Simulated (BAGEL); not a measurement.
**C2H5OP (SMILES [H]/P=C/OC): HF/3-21G (density fitting with qzvpp-jkfit)**

What is the energy change on altering one bond length of C2H5OP at HF/3-21G (density fitting with qzvpp-jkfit)? 

The results are computed with BAGEL 1.2.2.

1 further run of the same task is left out (set aside as unsound or not needed).

## (1) The structure to begin with

C2H5OP has 9 atoms, charge 0, and is taken as a singlet. As SMILES, `[H]/P=C/OC`. The coordinates come from a GFN2-xTB relaxation. This is one conformer, not always the lowest.

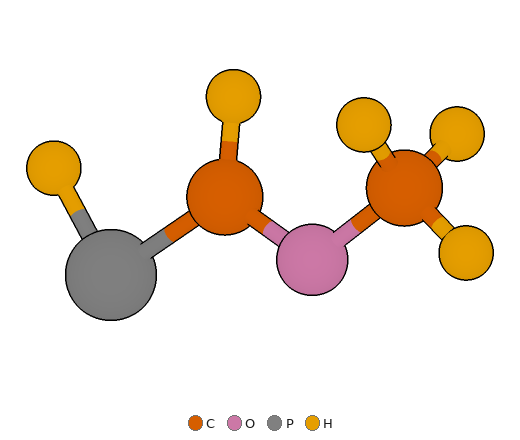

Viewed from a chosen angle; carbon orange, oxygen pink, phosphorus grey, hydrogen amber.

## (2) A single-point energy at HF/3-21G (density fitting with qzvpp-jkfit)

Contents of input.json:

```json
{ "bagel" : [

{
  "title" : "molecule",
  "basis" : "3-21g",
  "df_basis" : "qzvpp-jkfit",
  "angstrom" : true,
  "geometry" : [
    { "atom" : "C", "xyz" : [    0.830700,    0.776920,   -0.928910 ] },
    { "atom" : "O", "xyz" : [    0.800650,   -0.131100,    0.146010 ] },
    { "atom" : "C", "xyz" : [   -0.419950,   -0.494780,    0.589610 ] },
    { "atom" : "P", "xyz" : [   -0.555230,   -1.575810,    1.870750 ] },
    { "atom" : "H", "xyz" : [    1.880970,    0.957830,   -1.150900 ] },
    { "atom" : "H", "xyz" : [    0.346440,    1.722360,   -0.661440 ] },
    { "atom" : "H", "xyz" : [    0.337590,    0.359000,   -1.813250 ] },
    { "atom" : "H", "xyz" : [   -1.269950,   -0.053680,    0.076870 ] },
    { "atom" : "H", "xyz" : [   -1.951230,   -1.560750,    1.871260 ] }
  ]
},
{
  "title" : "hf"
},
{
  "title" : "print",
  "file" : "orbitals.molden",
  "orbitals" : true
}

]}
```

Run with:

```
$ BAGEL_NUM_THREADS=1 BAGEL input.json > input.out
```

Output:

```text
* using 1 threads per process

  ===============================================================
  ===============================================================

  *** Geometry ***

  { "atom" : "C", "xyz" : [      1.569795,      1.468166,     -1.755385 ] },
  { "atom" : "O", "xyz" : [      1.513009,     -0.247743,      0.275919 ] },
  { "atom" : "C", "xyz" : [     -0.793590,     -0.934999,      1.114201 ] },
  { "atom" : "P", "xyz" : [     -1.049233,     -2.977849,      3.535205 ] },
  { "atom" : "H", "xyz" : [      3.554518,      1.810036,     -2.174886 ] },
  { "atom" : "H", "xyz" : [      0.654677,      3.254789,     -1.249940 ] },
  { "atom" : "H", "xyz" : [      0.637953,      0.678412,     -3.426546 ] },
  { "atom" : "H", "xyz" : [     -2.399858,     -0.101440,      0.145263 ] },
  { "atom" : "H", "xyz" : [     -3.687290,     -2.949390,      3.536169 ] },

  Number of auxiliary basis functions:      445

  Since a DF basis is specified, we compute 2- and 3-index integrals:
    o Being stored without compression. Storage requirement is 0.009 GB

  Number of basis functions:       50
  Number of electrons      :       40

    * METHOD: MOLECULE                             0.13

  *** RHF ***

  === Nuclear Repulsion ===
   153.8546965945

      * DIIS with orbital gradients will be used.

  === RHF iteration (3-21g) ===
      0       -491.52084190          0.01639084           0.03
      1       -491.57346232          0.00848989           0.03
      2       -491.58532944          0.00195680           0.03
      3       -491.58627699          0.00024735           0.03
      4       -491.58630721          0.00010933           0.03
      5       -491.58631173          0.00004266           0.03
      6       -491.58631241          0.00001276           0.03
      7       -491.58631250          0.00000357           0.03
      8       -491.58631251          0.00000137           0.03
      9       -491.58631251          0.00000068           0.03
     10       -491.58631251          0.00000024           0.03
     11       -491.58631251          0.00000014           0.03
     12       -491.58631251          0.00000003           0.03
     13       -491.58631251          0.00000001           0.03
     14       -491.58631251          0.00000000           0.03
    * SCF iteration converged.

    * Permanent dipole moment:
           (    0.507149,    -1.004178,     1.182715) a.u.

    * METHOD: HF                                   0.51

    * METHOD: PRINT                                0.00

  ===============================================================
```

It took 0.82 s on 1 thread of Arm Neoverse V2, shared host; peak memory 0.081 GiB.

## (3) The distorted shape at the same level

Contents of input.json:

```json
{ "bagel": [

{
  "title": "molecule",
  "basis": "3-21g",
  "df_basis": "qzvpp-jkfit",
  "angstrom": true,
  "geometry": [
    { "atom": "C", "xyz": [       1.807176,       1.067863,      -1.283789 ] },
    { "atom": "O", "xyz": [       1.777126,       0.159843,      -0.208869 ] },
    { "atom": "C", "xyz": [      -0.419950,      -0.494780,       0.589610 ] },
    { "atom": "P", "xyz": [      -0.555230,      -1.575810,       1.870750 ] },
    { "atom": "H", "xyz": [       2.857446,       1.248773,      -1.505779 ] },
    { "atom": "H", "xyz": [       1.322916,       2.013303,      -1.016319 ] },
    { "atom": "H", "xyz": [       1.314066,       0.649943,      -2.168129 ] },
    { "atom": "H", "xyz": [      -1.269950,      -0.053680,       0.076870 ] },
    { "atom": "H", "xyz": [      -1.951230,      -1.560750,       1.871260 ] }
  ]
},

{ "title": "hf" },

{ "title": "print", "file": "orbitals.molden", "orbitals": true }

]}
```

Run with:

```
$ BAGEL_NUM_THREADS=1 BAGEL input.json > input.out
```

Output:

```text
* using 1 threads per process

  ===============================================================
  ===============================================================

  *** Geometry ***

  { "atom" : "C", "xyz" : [      3.415068,      2.017969,     -2.426010 ] },
  { "atom" : "O", "xyz" : [      3.358281,      0.302059,     -0.394705 ] },
  { "atom" : "C", "xyz" : [     -0.793590,     -0.934999,      1.114201 ] },
  { "atom" : "P", "xyz" : [     -1.049233,     -2.977849,      3.535205 ] },
  { "atom" : "H", "xyz" : [      5.399790,      2.359839,     -2.845510 ] },
  { "atom" : "H", "xyz" : [      2.499949,      3.804591,     -1.920565 ] },
  { "atom" : "H", "xyz" : [      2.483225,      1.228214,     -4.097170 ] },
  { "atom" : "H", "xyz" : [     -2.399858,     -0.101440,      0.145263 ] },
  { "atom" : "H", "xyz" : [     -3.687290,     -2.949390,      3.536169 ] },

  Number of auxiliary basis functions:      445

  Since a DF basis is specified, we compute 2- and 3-index integrals:
    o Being stored without compression. Storage requirement is 0.009 GB

  Number of basis functions:       50
  Number of electrons      :       40

    * METHOD: MOLECULE                             0.13

  *** RHF ***

  === Nuclear Repulsion ===
   131.3041626053

      * DIIS with orbital gradients will be used.

  === RHF iteration (3-21g) ===
      0       -491.12156576          0.02902748           0.03
      1       -490.58732927          0.06168210           0.03
      2       -491.36613619          0.00438457           0.03
      3       -491.37730990          0.00279853           0.03
      4       -491.38030283          0.00133474           0.03
      5       -491.38127443          0.00058891           0.03
      6       -491.38141443          0.00018120           0.03
      7       -491.38143195          0.00011355           0.03
      8       -491.38143947          0.00002482           0.03
      9       -491.38144000          0.00001237           0.03
     10       -491.38144017          0.00000421           0.03
     11       -491.38144018          0.00000237           0.03
     12       -491.38144019          0.00000092           0.03
     13       -491.38144019          0.00000048           0.03
     14       -491.38144019          0.00000017           0.03
     15       -491.38144019          0.00000008           0.03
     16       -491.38144019          0.00000004           0.03
     17       -491.38144019          0.00000003           0.03
     18       -491.38144019          0.00000002           0.03
     19       -491.38144019          0.00000001           0.03
     20       -491.38144019          0.00000001           0.03
    * SCF iteration converged.

    * Permanent dipole moment:
           (    1.061646,    -0.446208,     0.515916) a.u.

    * METHOD: HF                                   0.70

    * METHOD: PRINT                                0.00

  ===============================================================
```

It took 1 s on 1 thread of Arm Neoverse V2, shared host; peak memory 0.081 GiB.

## (4) Summary of results

At HF/3-21G (density fitting with qzvpp-jkfit):

| quantity | value |
| --- | --- |
| first shape: total energy | -491.58631 Eh |
| first shape: dipole moment | 4.15 D |
| first shape: HOMO energy | -8.64 eV |
| first shape: LUMO energy | 2.56 eV |
| first shape: HOMO–LUMO gap | 11.20 eV |
| distorted shape: total energy | -491.38144 Eh |
| distorted shape: dipole moment | 3.21 D |
| distorted shape: HOMO energy | -9.28 eV |
| distorted shape: LUMO energy | 0.47 eV |
| distorted shape: HOMO–LUMO gap | 9.75 eV |
| energy change with the O2–C3 bond stretched from 1.349 to 2.428 Å | 5.575 eV |

One bond (distorted shape) is far stretched, which a spin-restricted single reference describes badly; a broken-symmetry solution may lie lower. With the O2–C3 bond stretched from 1.349 to 2.428 Å the energy rises by 5.57 eV (538 kJ/mol). The first shape isn't relaxed at this level, so the change isn't measured from a minimum. A restricted reference can't describe the breaking bond well at this length.
